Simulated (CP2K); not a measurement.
# GaNH2Cl (SMILES [NH2][Ga][Cl]) at GFN1-xTB

Aim: the energy change on altering one bond length of GaNH2Cl at GFN1-xTB, from 2 runs. 

The calculation is run with CP2K 2026.2.

2 further runs of the same task are left out: 2 set aside as unsound or not needed.

## (1) The system as given

GaNH2Cl has 5 atoms, charge 0, and is taken as a doublet. SMILES: `[NH2][Ga][Cl]`. The shape comes from GFN2-xTB, which is rough for such elements, and wasn't checked as a minimum. This is one conformer, not always the lowest.

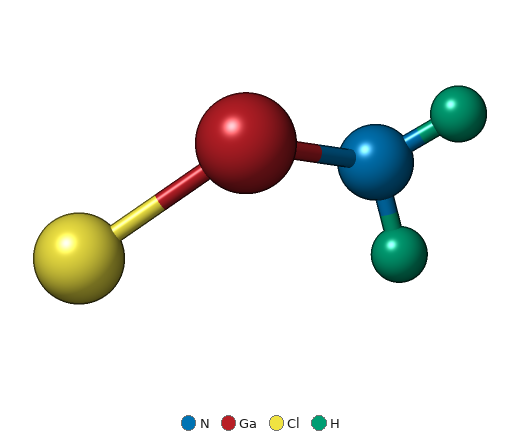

The structure, seen from a chosen angle (nitrogen blue, gallium red, chlorine yellow, hydrogen teal).

## (2) The energy at GFN1-xTB

mol.inp reads:

```
&GLOBAL
 PROJECT mol
 RUN_TYPE ENERGY
 PRINT_LEVEL MEDIUM
&END GLOBAL

&FORCE_EVAL
 METHOD QUICKSTEP
 &DFT
  MULTIPLICITY 2
  UNRESTRICTED_KOHN_SHAM T
  ! Quickstep
  &QS
   METHOD XTB
   EPS_DEFAULT 1.0E-10
   &XTB
    GFN_TYPE 1
    CHECK_ATOMIC_CHARGES F
   &END XTB
  &END QS
  &POISSON
   PERIODIC NONE
   POISSON_SOLVER ANALYTIC
  &END POISSON
  &SCF
   SCF_GUESS ATOMIC
   EPS_SCF 1.0E-07
   MAX_SCF 40
   &OT
    MINIMIZER DIIS
    PRECONDITIONER FULL_SINGLE_INVERSE
   &END OT
   &OUTER_SCF
    EPS_SCF 1.0E-07
    MAX_SCF 5
   &END OUTER_SCF
  &END SCF
  &PRINT
   &MOMENTS
    PERIODIC F
    REFERENCE COM
    MAX_MOMENT 1
   &END MOMENTS
   &MO_CUBES
    NLUMO 3
    NHOMO -1
    WRITE_CUBE F
   &END MO_CUBES
   &HIRSHFELD OFF
   &END HIRSHFELD
  &END PRINT
 &END DFT
 ! structure
 &SUBSYS
  &CELL
   ABC 14.2 15.4 14.2
   PERIODIC NONE
  &END CELL
  &COORD
   SCALED T
   N    0.43788380   0.54926396   0.48193204
   Ga   0.55347254   0.52453084   0.54932641
   Cl   0.57618451   0.38826201   0.57740599
   H    0.42381549   0.61173799   0.46365880
   H    0.42953803   0.51297630   0.42259401
  &END COORD
 &END SUBSYS
&END FORCE_EVAL
```

The run is started by

```sh
OMP_NUM_THREADS=1 cp2k.psmp -i mol.inp > mol.out 2>&1
```

What it wrote:

```text
CP2K| version string:                                       CP2K version 2026.2
[...]
 GLOBAL| Method name                                                        CP2K
[...]
 GLOBAL| Run type                                                         ENERGY
[...]
                             - Atoms:                                          5
[...]
                             - Spherical basis functions:                     26
[...]
 Number of electrons:                                                          9
[...]
     1 OT DIIS     0.80E-01    0.0     0.05210114        -9.7969261504 -9.80E+00
[...]
    23 OT DIIS     0.80E-01    0.0     0.00000006        -9.8710798582 -7.90E-13
  *** SCF run converged in    23 steps ***
[...]
 TB_DIPOLE| Moment [Debye]          0.30617588       2.32791767      -0.92715564
 TB_DIPOLE| Derivative [a.u.]       0.00000000       0.00000000       0.00000000
[...]
 ENERGY| Total FORCE_EVAL ( QS ) energy [hartree]             -9.871079858200210
[...]
```

Wall time 1 s (1 thread of Arm Neoverse N1, shared host); peak memory 0.15 GiB.

## (3) The distorted shape at the same level

run.inp reads:

```
&GLOBAL
    PROJECT run
    RUN_TYPE ENERGY
    PRINT_LEVEL MEDIUM
&END GLOBAL

&FORCE_EVAL
    METHOD QUICKSTEP
    &DFT
        CHARGE 0
        MULTIPLICITY 2
        SPIN_POLARIZED T
        &QS
            METHOD XTB
            EPS_DEFAULT 1.0E-10
            &XTB
                GFN_TYPE 1
                CHECK_ATOMIC_CHARGES F
            &END XTB
        &END QS
        ! no periodic images
        &POISSON
            PERIODIC NONE
            POISSON_SOLVER ANALYTIC
        &END POISSON
        ! SCF settings
        &SCF
            SCF_GUESS ATOMIC
            EPS_SCF 1.0E-07
            MAX_SCF 40
            &OT ON
                MINIMIZER DIIS
                PRECONDITIONER FULL_SINGLE_INVERSE
            &END OT
            &OUTER_SCF
                EPS_SCF 1.0E-07
                MAX_SCF 5
            &END OUTER_SCF
        &END SCF
        &PRINT
            &MOMENTS
                PERIODIC F
                REFERENCE COM
                MAX_MOMENT 1
            &END MOMENTS
            &MO_CUBES
                NLUMO 3
                NHOMO -1
                WRITE_CUBE F
            &END MO_CUBES
            &HIRSHFELD OFF
            &END HIRSHFELD
        &END PRINT
    &END DFT
    ! atoms, cell and kinds
    &SUBSYS
        &CELL
            ABC [angstrom] 14.1 15.2 14.2
            PERIODIC NONE
        &END CELL
        &COORD
            SCALED T
            N    0.43858674   0.54301023   0.48333577
            Ga   0.55499525   0.51795168   0.55073014
            Cl   0.57558135   0.39369372   0.57600225
            H    0.42441865   0.60630628   0.46506254
            H    0.43018177   0.50624510   0.42399775
        &END COORD
    &END SUBSYS
&END FORCE_EVAL
```

The run is started by

```sh
OMP_NUM_THREADS=1 cp2k.psmp -i run.inp -o run.out
```

What it wrote:

```text
CP2K| version string:                                       CP2K version 2026.2
[...]
 GLOBAL| Method name                                                        CP2K
[...]
 GLOBAL| Run type                                                         ENERGY
[...]
                             - Atoms:                                          5
[...]
                             - Spherical basis functions:                     26
[...]
 Number of electrons:                                                          9
[...]
     1 OT DIIS     0.80E-01    0.0     0.05012039        -9.7680331467 -9.77E+00
[...]
    22 OT DIIS     0.80E-01    0.0     0.00000006        -9.8431536584 -8.49E-13
  *** SCF run converged in    22 steps ***
[...]
 TB_DIPOLE| Moment [Debye]          0.75152250       1.39184915      -0.55856357
 TB_DIPOLE| Derivative [a.u.]       0.00000000       0.00000000       0.00000000
[...]
 ENERGY| Total FORCE_EVAL ( QS ) energy [hartree]             -9.843153658371898
[...]
```

Wall time 1 s (1 thread of Arm Neoverse N1, shared host); peak memory 0.15 GiB.

## (4) Outcome

Level: GFN1-xTB.

| quantity | value |
| --- | --- |
| first shape: total energy | -9.87108 Eh |
| first shape: dipole moment (from atomic charges alone) | 2.52 D |
| first shape: HOMO energy (highest over α and β) | -9.27 eV |
| first shape: dispersion energy | -3.26 kJ/mol |
| distorted shape: total energy | -9.84315 Eh |
| distorted shape: dipole moment (from atomic charges alone) | 1.68 D |
| distorted shape: HOMO energy (highest over α and β) | -8.65 eV |
| distorted shape: dispersion energy | -3.32 kJ/mol |
| energy change with the Ga2–Cl3 bond shortened from 2.160 to 1.944 Å | 0.760 eV |

**Reading.** With the Ga2–Cl3 bond shortened from 2.160 to 1.944 Å the energy rises by 0.76 eV (73.3 kJ/mol). The first shape isn't relaxed at this level, so the change isn't measured from a minimum. The dipole (first shape) comes from point charges on the atoms alone, without atomic dipoles, so it is partial. The dipole (distorted shape) comes from point charges on the atoms alone, without atomic dipoles, so it is partial.
